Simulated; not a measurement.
**The gap of GeH/GeH (chair multilayer): a ladder of methods and an error budget**

The study climbs from cheap functionals to G0W0 on GeH/GeH (chair multilayer) and then asks what each convergence step is worth.

Calculated with an electronic-structure code; density functionals, hybrids, G0W0, plane waves, PAW.

## (1) The structure

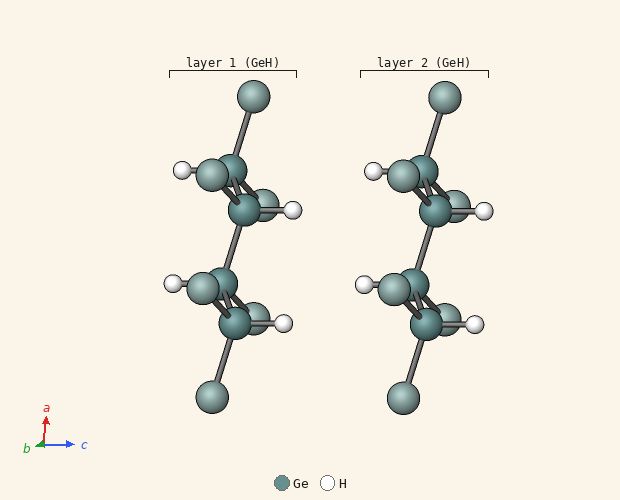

The starting structure, seen from the side, with the c axis across the page (germanium teal, hydrogen white). 2×1×1 cells are drawn. Some periodic images of atoms are drawn too.

The cell holds 8 atoms: 4 Ge and 4 H. Its edges and angles: a = 4.090 Å, b = 4.090 Å, c = 47.200 Å, α = 90.0°, β = 90.0°, γ = 120.0°. Regions: layer 1 (GeH), 4 atoms (2 Ge and 2 H); layer 2 (GeH), 4 atoms (2 Ge and 2 H). Vacuum lies along c.

The start is a generated structure, not a measured one. At the settings of the band run the largest force is still 0.05 eV/Å. The Coulomb interaction is cut off across the vacuum.

## (2) Relaxing the structure

Gaps follow bond lengths, so the structure is brought to rest first.

This step: DFT, PBE-D3(BJ), plane waves, PAW; PAW set soft_1.

File input.yaml:

```yaml
crystal:
  lattice:
    - [4.09, 0.0, 0.0]
    - [-2.045, 3.5420439015, 0.0]
    - [0.0, 0.0, 47.2]
  atoms:
    - { symbol: Ge, position: [0.3333333333, 0.6666666667, 0.4425847458] }
    - { symbol: Ge, position: [0.6666666667, 0.3333333333, 0.4269067796] }
    - { symbol: H, position: [0.3333333333, 0.6666666667, 0.4756355932] }
    - { symbol: H, position: [0.6666666667, 0.3333333333, 0.3938559322] }
    - { symbol: Ge, position: [0.3333333333, 0.6666666667, 0.5730932204] }
    - { symbol: Ge, position: [0.6666666667, 0.3333333333, 0.5574152542] }
    - { symbol: H, position: [0.3333333333, 0.6666666667, 0.6061440678] }
    - { symbol: H, position: [0.6666666667, 0.3333333333, 0.5243644068] }
  periodic: [true, true, false]
kpoints:
  mp_grid: { grid: [6, 6, 1] }
hamiltonian:
  xc: pbe
  dispersion: d3bj
  pseudopotentials: { kind: paw, paw: { folder: soft_1 } }
scf:
  occupations: { method: fermi_dirac, width: 0.02 }
relax:
  f_tol: 0.01
  max_steps: 100
  cell: {}
```

Started as:

```sh
$ dft run input.yaml --threads 4 --pin off --max-ram 17510MiB --backend cpu --events-out ev --progress --plain --runs-dir out
```

Numbers of over 12 decimals in the logs are rounded to 6 here.

Output:

```text
Engine: dft, x86_64-unknown-linux-gnu
Pseudopotentials: kind: paw
Pseudopotential: Ge, paw, valence charge 14, recommended cutoff 420 eV (normal), soft_1/Ge.paw
Pseudopotential: H, paw, valence charge 1, recommended cutoff 420 eV (normal), soft_1/H.paw
Functional definition: PBE
  parameter kappa = 0.804
  parameter beta = 0.066725
  exchange = pbe_x(kappa = kappa, mu = beta*pi^2/3)
  correlation = pbe_c(beta = beta)
Crystal: 8 atoms, lattice volume = 683.784 Å³
Basis set: ecut = 420 eV, 13273 PW (Γ), exchange–correlation on 60×60×640 points (8 copies of the dense FFT grid, shifted against one another)
Bands: 38, of which v1, the nominal top of the filled ones, is band 30 counted from 1 (29 counted from 0)
Symmetry: 12 space group operations
Space group: P-3m1 (ITA 164), of the structure as read, at distance tolerance 8.8e-5 Å
k-points: 7 of 36
Non-local potential: Ge, projectors of the file, l = 0: 2, l = 1: 2, l = 2: 3, l = 3: 1
Non-local potential: H, projectors of the file, l = 0: 2, l = 1: 1
PAW form: soft (Blöchl's): semilocal exchange-correlation on the pseudo side does not see the compensation charge
PAW one-centre angular grid: Ge, 590 points (default); XC on 64 Gauss nodes
PAW one-centre angular grid: H, 110 points (default); XC on 64 Gauss nodes
Initial density: superposition of atomic densities (neutral atoms: chi_scale 0, normalization atom)
Initial wavefunctions: pseudopotential atomic-orbital guess
Functional: x = pbe(κ = 0.804, μ = 0.219515), c = pbe(β = 0.066725)
SCF iter   1: F=—  HF=-17244.332098 eV  |F-HF|=—  |Δ(HF+E_count)|=         —  Δρ=2.49e-2  dr2=3.56e0  ethr=3.10e-3  ⟨swp⟩=11.6  Hψ=1368  notcnv=0
preconditioner: auto → Resta (q_TF=auto, 1.819 Å⁻¹)  ε∞=1.5  [insulator: Δε(μ)=0.932 eV  Ē_g=9.439 eV  σ=0.020 eV  W_gap=1.00  n_scr=68 (ndim 8)  ℏωp=6.4 eV  f_vac=0.740  D(μ)=0.00/eV (n_scr^D=0)  ε∞_Penn≈1.5  vacuum switching on, ρ_ref=6.5e-3 e/Å³]
SCF iter   2: F=—  HF=-17243.502321 eV  |F-HF|=—  |Δ(HF+E_count)|=   8.30e-1  Δρ=1.05e-2  dr2=6.76e-1  ethr=3.10e-3  ⟨swp⟩=3.4  Hψ=438  notcnv=0  defer=15
SCF iter   3: F=—  HF=-17243.339454 eV  |F-HF|=—  |Δ(HF+E_count)|=   1.63e-1  Δρ=1.26e-3  dr2=9.78e-3  ethr=1.13e-3  ⟨swp⟩=4.1  Hψ=424  notcnv=0  defer=15
SCF iter   4: F=—  HF=-17243.337434 eV  |F-HF|=—  |Δ(HF+E_count)|=   2.02e-3  Δρ=5.02e-4  dr2=2.86e-3  ethr=1.63e-5  ⟨swp⟩=5.0  Hψ=638  notcnv=0  defer=15
SCF iter   5: F=—  HF=-17243.337687 eV  |F-HF|=—  |Δ(HF+E_count)|=   2.53e-4  Δρ=2.50e-4  dr2=1.74e-3  ethr=4.77e-6  ⟨swp⟩=4.1  Hψ=564  notcnv=0  defer=15
SCF iter   6: F=—  HF=-17243.337543 eV  |F-HF|=—  |Δ(HF+E_count)|=   1.44e-4  Δρ=1.03e-4  dr2=2.11e-4  ethr=2.89e-6  ⟨swp⟩=1.9  Hψ=282  notcnv=0  defer=15
[...]
basis re-selected at this cell: Δ(F+E_penalty+E_count) = +1.147e-3 eV, ΔP = -0.009 N/m vs the last step (what re-selecting the basis moved, of the pressure what is left beyond the Pulay correction that the steps carried, after the strain that the cell walked since its last selection, with what the two solves' SCF thresholds leave and, on support functions, any second-order correction that the steps lacked; it is no m [...]
SCF converged after 6 iterations
Free energy (F): -17243.427402 eV
Harris-Foulkes:  -17243.427402 eV  (|F-HF|=1.24e-10)
Internal energy: -17243.427402 eV  (E = F + TS)
E sigma→0 (E₀):  -17243.427402 eV
Fermi energy:    -4.394766 eV
--- Per-component energies (eV) ---
  E_band       = -1346.824838
  E_kinetic    = 422.012858
  E_local      = -214670.378637  (includes V_loc(G=0)·N_el)
  E_nonlocal   = 876.604224
  E_hartree    = 106752.016874
  E_xc         = -319.696418
  E_vxc        = -303.074212  (∫ρ·V_xc dr)
  E_paw        = -8059.665051  (= ΣΔE_a)
  E_vpaw       = -1176.019539  (= ΣTr[D̂ρ^β])
  E_aug_tail   = -0.003651  (compensation charges beyond the density's cutoff)
  E_ewald      = 97756.545751
  E_disp       = -0.863353  (pairwise vdW)
  E_smearing   = -0.000000  (= −TS)
  E_closure    = -0.000000  (closes the sum)
  Σ components = -17243.427402   (vs F -17243.427402, Δ=0.00e0)
--- Forces (eV/Å), atoms counted from 1 ---
  atom   1  Ge     0.00000000    -0.00000000     0.00075901
  atom   2  Ge     0.00000000     0.00000000     0.00007683
  atom   3  H     -0.00000000     0.00000000     0.00069905
  atom   4  H      0.00000000    -0.00000000    -0.00050709
  atom   5  Ge    -0.00000000    -0.00000000    -0.00007683
  atom   6  Ge     0.00000000     0.00000000    -0.00075901
  atom   7  H     -0.00000000     0.00000000     0.00050709
  atom   8  H     -0.00000000    -0.00000000    -0.00069905
  max |Σ_I F_I| component: 1.39e-17 eV/Å
--- 2D stress c σ (N/m, compression-positive) ---
       -0.008188       0.000000       0.000000
        0.000000      -0.008188       0.000000
        0.000000       0.000000      -0.000000
  P = ½ c Tr σ = -0.0082 N/m
--- Relaxed structure (7 steps of the walk, 7 accepted, 1 SCFs on fresh bases) ---
  F+E_penalty+E_count = -17243.42740174 eV   max|allowed force component| = 7.590e-4 eV/Å   (the final SCF, on the basis selected at the relaxed cell)
  cell:  # Å, volume = 669.4347 Å³
    - [4.046857, 0, 0]
    - [-2.023428, 3.504681, 0]
    - [0, 0, 47.2]
  atoms:
    - { symbol: Ge, position: [0.333333, 0.666667, 0.456446] }
    - { symbol: Ge, position: [0.666667, 0.333333, 0.440875] }
    - { symbol: H, position: [0.333333, 0.666667, 0.489213] }
    - { symbol: H, position: [0.666667, 0.333333, 0.408030] }
    - { symbol: Ge, position: [0.333333, 0.666667, 0.559125] }
    - { symbol: Ge, position: [0.666667, 0.333333, 0.543554] }
    - { symbol: H, position: [0.333333, 0.666667, 0.591970] }
    - { symbol: H, position: [0.666667, 0.333333, 0.510787] }
```

The job ended after 9.6 s (4 threads of AMD EPYC 9R45, shared host; peak memory 1.2 GiB).

Relaxation path:

| step | energy less that of the first step (eV) | largest force component (eV/Å) | volume (Å³) |
| --- | --- | --- | --- |
| 1 | 0.0000 | 0.1334 | 683.78 |
| 2 | -0.0350 | 0.0470 | 673.47 |
| 3 | -0.0612 | 0.0988 | 663.87 |
| 4 | -0.0821 | 0.0637 | 663.97 |
| 5 | -0.0892 | 0.0399 | 665.46 |
| 6 | -0.0907 | 0.0128 | 670.24 |
| 7 | -0.0910 | 0.0010 | 669.43 |
| 8* | -0.0899 | 0.0008 | 669.43 |

Relaxation steps marked * repeat the geometry before them on a plane-wave basis chosen anew for their cell, so energy and pressure can jump there.

Forces are held to the 12 operations that the run works with; a distortion that breaks them can't arise in this run.

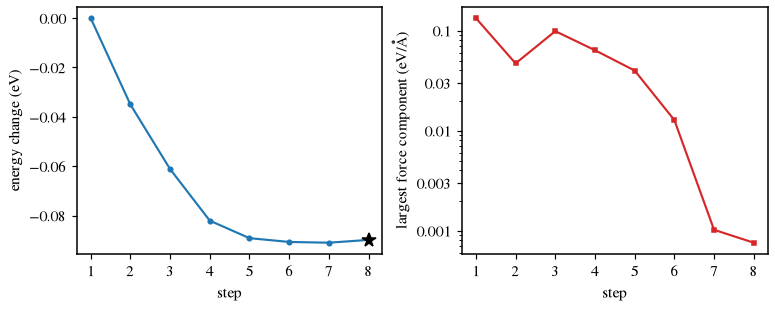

Energy and largest force along the relaxation. Stars mark steps on a basis chosen anew.

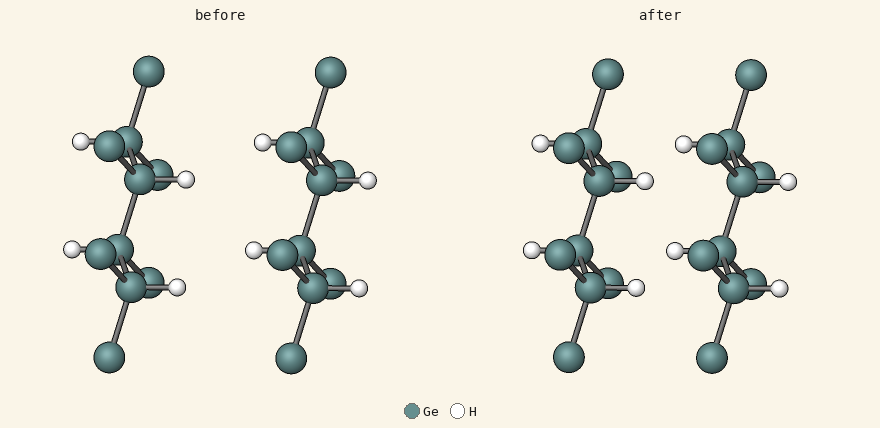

Before and after, at one scale.

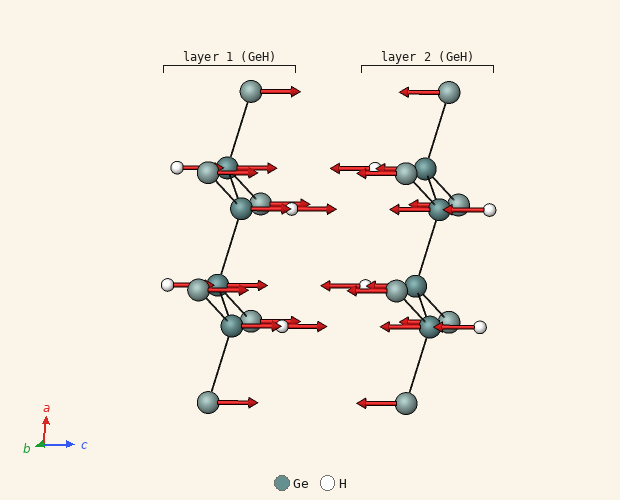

Displacements in the relaxation, exaggerated, measured against the changing cell; the longest in the cell stands for 0.67 Å. 2×1×1 cells are drawn. Some periodic images of atoms are drawn too.

| cell as run | before | after | change |
| --- | --- | --- | --- |
| a (Å) | 4.090 | 4.047 | -1.1 % |
| b (Å) | 4.090 | 4.047 | -1.1 % |

The atoms that moved most (Å, along periodic axes as changes of fractional coordinates times the final cell, across vacuum about the mean position):

| atom | dx | dy | dz | length |
| --- | --- | --- | --- | --- |
| H7 | 0.000 | 0.000 | -0.669 | 0.669 |
| H4 | 0.000 | 0.000 | 0.669 | 0.669 |
| Ge2 | 0.000 | 0.000 | 0.659 | 0.659 |
| Ge5 | 0.000 | 0.000 | -0.659 | 0.659 |
| Ge1 | 0.000 | 0.000 | 0.654 | 0.654 |
| Ge6 | 0.000 | 0.000 | -0.654 | 0.654 |
| H8 | 0.000 | 0.000 | -0.641 | 0.641 |
| H3 | 0.000 | 0.000 | 0.641 | 0.641 |

## (3) PBE bands

Levels along a band path, at the cheap level, show where the edges lie and whether the meshes to come will hold them.

This step: DFT, PBE, plane waves, PAW; PAW set soft_1.

The cell differs from the one that the last finished run ended in (c 47.200 → 40.600 Å).

File input.yaml:

```yaml
crystal:
  lattice:
    - [4.0468565265, 0.0, 0.0]
    - [-2.0234282633, 3.5046805574, 0.0]
    - [0.0, 0.0, 40.6]
  atoms:
    - { symbol: Ge, position: [0.3333333333, 0.6666666667, 0.4493656809] }
    - { symbol: Ge, position: [0.6666666667, 0.3333333333, 0.4312639235] }
    - { symbol: H, position: [0.3333333333, 0.6666666667, 0.4874590013] }
    - { symbol: H, position: [0.6666666667, 0.3333333333, 0.3930794254] }
    - { symbol: Ge, position: [0.3333333333, 0.6666666667, 0.5687360765] }
    - { symbol: Ge, position: [0.6666666667, 0.3333333333, 0.5506343191] }
    - { symbol: H, position: [0.3333333333, 0.6666666667, 0.6069205746] }
    - { symbol: H, position: [0.6666666667, 0.3333333333, 0.5125409987] }
  periodic: [true, true, false]
kpoints:
  mp_grid: { grid: [6, 6, 1] }
  band_path:
    path:
      - [0, 0, 0]
      - [0.5, 0, 0]
      - [0.3333333333333, 0.3333333333333, 0]
      - [0, 0, 0]
    npoints: 10
hamiltonian:
  xc: pbe
  pseudopotentials: { kind: paw, paw: { folder: soft_1 } }
scf:
  occupations: { method: fermi_dirac, width: 0.02 }
  n_extra_bands: 6
output:
  eigenvalues: true
  forces: true
  stress: true
  write_density: true
  write_potential: true
  elf: true
  volumetric_format: npy
```

Output:

```text
[...]
Crystal: 8 atoms, lattice volume = 575.827 Å³
Basis set: ecut = 420 eV, 11295 PW (Γ), exchange–correlation on 60×60×576 points (8 copies of the dense FFT grid, shifted against one another)
Bands: 36, of which v1, the nominal top of the filled ones, is band 30 counted from 1 (29 counted from 0)
Symmetry: 12 space group operations
[...]
k-points: 7 of 36
[...]
SCF iter   1: F=—  HF=-17243.507372 eV  |F-HF|=—  |Δ(HF+E_count)|=         —  Δρ=2.73e-2  dr2=3.52e0  ethr=3.10e-3  ⟨swp⟩=10.9  Hψ=1314  notcnv=0
[...]
SCF iter   9: F=-17242.563992 eV  HF=-17242.563992 eV  |F-HF|=1.38e-8  |Δ(HF+E_count)|=   2.34e-7  Δρ=1.22e-6  dr2=9.77e-9  ethr=1.67e-10  ⟨swp⟩=23.9  Hψ=2350  notcnv=0
SCF 1 converged in 9 iterations: F = -17242.563992 eV  dr2 = 9.77e-9
[...]
NSCF: frozen V_eff on 31 k-points
WARN: The output density's exchange-correlation potential varies sharply where the density is thin. Do not read a vacuum level from v_tot or v_xc, or from such a field of the output density. On a cell that repeats whose density bears no net charge and no dipole along the vacuum's axis use v_es (v_loc + v_h of the components); under efield.dipole_correction with no amplitude use v_es + v_field, which holds any externa [...]
SCF converged after 9 iterations
Free energy (F): -17242.563992 eV
[...]
Internal energy: -17242.563992 eV  (E = F + TS)
E sigma→0 (E₀):  -17242.563992 eV
Fermi energy:    -4.394776 eV
[...]
--- Forces (eV/Å), atoms counted from 1 ---
  atom   1  Ge    -0.00000000     0.00000000    -0.04964273
  atom   2  Ge     0.00000000    -0.00000000    -0.05114218
  atom   3  H      0.00000000    -0.00000000    -0.00839535
  atom   4  H     -0.00000000     0.00000000    -0.01419031
  atom   5  Ge    -0.00000000     0.00000000     0.05114218
  atom   6  Ge     0.00000000    -0.00000000     0.04964273
  atom   7  H      0.00000000    -0.00000000     0.01419031
  atom   8  H     -0.00000000     0.00000000     0.00839535
  max |Σ_I F_I| component: 6.94e-18 eV/Å
--- 2D stress c σ (N/m, compression-positive) ---
        1.026737       0.000000       0.000000
        0.000000       1.026737       0.000000
        0.000000       0.000000       0.000000
  P = ½ c Tr σ = 1.0267 N/m
--- Band table (eV; the first three rows and the last of 7) ---
  k-point 0: bands = [... 26 lower, -4.9403, -4.9403, -4.8865, -4.8865, -3.9183, -3.6350, -1.0468, -0.7842, ... 2 higher]
  k-point 1: bands = [... 26 lower, -6.9564, -6.5523, -5.4614, -5.4020, -2.5315, -2.3878, -1.0698 (-1.0698°), -0.7318 (-0.7318°), ... 2 higher]
  k-point 2: bands = [... 26 lower, -7.5799, -7.3531, -6.1815, -6.1179, -2.9527, -2.6774, -1.0485, -0.5975 (-0.5975°), ... 2 higher]
  k-point 6: bands = [... 26 lower, -8.2030, -8.1135, -7.7134, -7.7134, -1.1101, -0.9031, -0.9031, -0.0447, ... 2 higher]
  ° read free of the cell's end (the report's vacuum.weakly_bound_levels)
```

Elapsed: 2.9 s, on 4 threads; peak memory 1 GiB; 11 s of CPU time.

Reading the cycles: dr2 is the Hartree energy of the density residual (eV), the measure of convergence; HF is the Harris–Foulkes estimate of the energy, which meets the free energy F at convergence.

This step gave:

```yaml
filled_bands: 30
gap: 0.9682 eV
valence_top_at: Γ
conduction_bottom_at: Γ
least_direct_gap: 0.9682 eV
cell_height: 40.6 Å
thickness_between_outer_atoms: 8.682 Å
ionisation_potential_top_face: 4.887 eV
electron_affinity_top_face: 3.918 eV
```

The gap is direct, at Γ.

Electronic bands along the path, in eV, zero at the top of the highest nominally filled band:

| point | band 27 | band 28 | band 29 | band 30 | band 31 | band 32 | band 33 | band 34 |
| --- | --- | --- | --- | --- | --- | --- | --- | --- |
| Γ | -0.05 | -0.05 | 0.00 | 0.00 | 0.97 | 1.25 | 3.84 | 4.10 |
| M | -2.94 | -2.69 | -1.58 | -1.51 | 1.86 | 1.94 | 3.61 | 4.01 |
| K | -3.32 | -3.23 | -2.83 | -2.83 | 3.78 | 3.98 | 3.98 | 4.84 |
| Γ | -0.05 | -0.05 | 0.00 | 0.00 | 0.97 | 1.25 | 3.84 | 4.10 |

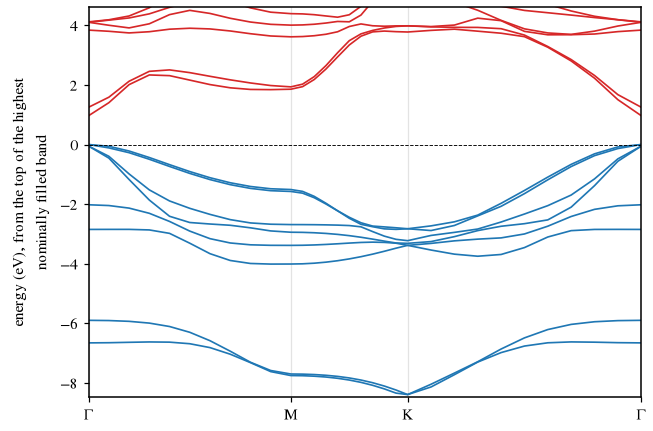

Electronic bands along the path; lines of filled and empty bands in two colours.

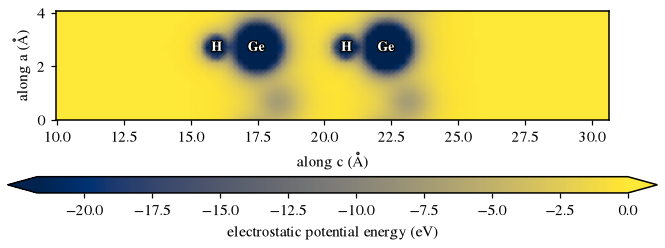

Electrostatic potential energy in the ca plane at fractional y = 0.333, with atoms of Ge and H within 0.2 Å of it. With pseudopotentials it is smooth inside the atoms' cores, unlike the true potential. The far vacuum is left out of the map.

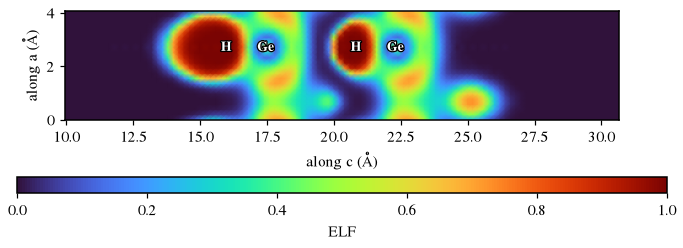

ELF in the ca plane at fractional y = 0.333, with atoms of Ge and H within 0.2 Å of it. It is the smooth field of the valence electrons, not physical close to the nuclei. The far vacuum is left out of the map.

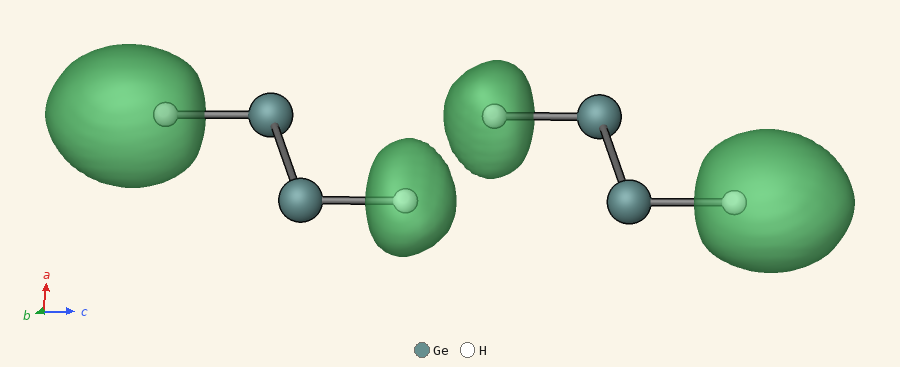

Surface of ELF = 0.85.

## (4) PBE+SOC

The many-body steps leave out spin-orbit coupling, so its effect is taken from a two-component run, with twice the bands.

This step: DFT, PBE with spin-orbit coupling, plane waves, PAW; PAW set soft_1.

Edit input.yaml of step 3 so:

```diff
@@ -18,14 +18,13 @@
   band_path:
-    path:
-      - [0, 0, 0]
-      - [0.5, 0, 0]
-      - [0.3333333333333, 0.3333333333333, 0]
-      - [0, 0, 0]
-    npoints: 10
+    path: [[0.0, 0.0, 0.0], [0.5, 0.0, 0.0], [0.3333333333, 0.3333333333, 0.0]]
+    npoints: 1
 hamiltonian:
   xc: pbe
-  pseudopotentials: { kind: paw, paw: { folder: soft_1 } }
+  pseudopotentials: { kind: paw_fr, paw: { folder: soft_1 } }
 scf:
   occupations: { method: fermi_dirac, width: 0.02 }
-  n_extra_bands: 6
+  n_extra_bands: 12
+magnetization:
+  noncollinear: true
+  spin_orbit: true
 output:
@@ -34,5 +33 @@
   stress: true
-  write_density: true
-  write_potential: true
-  elf: true
-  volumetric_format: npy
```

Output:

```text
[...]
non-collinear run that drives no moment, with spin-orbit: no starting moment large enough to seed its density (crystal.atoms[].spin), no starting occupations that ask for one, no magnetisation constraint and no magnetic field, so the semilocal B_xc is pinned to zero
Crystal: 8 atoms, lattice volume = 575.827 Å³
[...]
k-point 1: bands = [... 56 lower, -5.4595, -5.4595, -5.3999, -5.3999, -2.5319, -2.5319, -2.3879, -2.3879, ... 8 higher]
  k-point 2: bands = [... 56 lower, -6.1800, -6.1800, -6.1164, -6.1164, -2.9518, -2.9518, -2.6765, -2.6765, ... 8 higher]
  k-point 6: bands = [... 56 lower, -7.7256, -7.7256, -7.6973, -7.6973, -1.1093, -1.1093, -0.9127, -0.9127, ... 8 higher]
  ° read free of the cell's end (the report's vacuum.weakly_bound_levels)
[key lines of the parts left out:]
SCF converged after 9 iterations
Magnetization: |M| = 0.0000 μB,  M = (+0.0000, +0.0000, +0.0000) μB
Free energy (F): -17242.960162 eV
Fermi energy:    -4.353345 eV
P = ½ c Tr σ = 1.0140 N/m
```

The job ended after 11 s (4 threads; peak memory 2.7 GiB; 41 s of CPU time).

Numbers from this step:

```yaml
gap: 0.8745 eV
valence_top_at: Γ
conduction_bottom_at: Γ
least_direct_gap: 0.8745 eV
ionisation_potential_top_face: 4.791 eV
electron_affinity_top_face: 3.917 eV
```

The gap stands −0.09 eV against PBE.

(Continued in part 2 of 2.)

[Paths, hosts, dates, memory and timing lines, banners, echoed tables and standing remarks are left out of the program output.]

[Logs are printed without paths, hosts, clocks, repeated set-up lines and the standing remarks that a program may print on its own settings, such as how far it seeks lower states.]

[Runs of the session that timed out or met a known fault of the program may be left out.]

[Cells called generated may have been cut or substituted from an entry of the Crystallography Open Database or the Materials Project.]

[Hosts, paths, dates, database ids (printed as entryN), source tags and the programs' standing remarks are cut or masked in the printed files.]
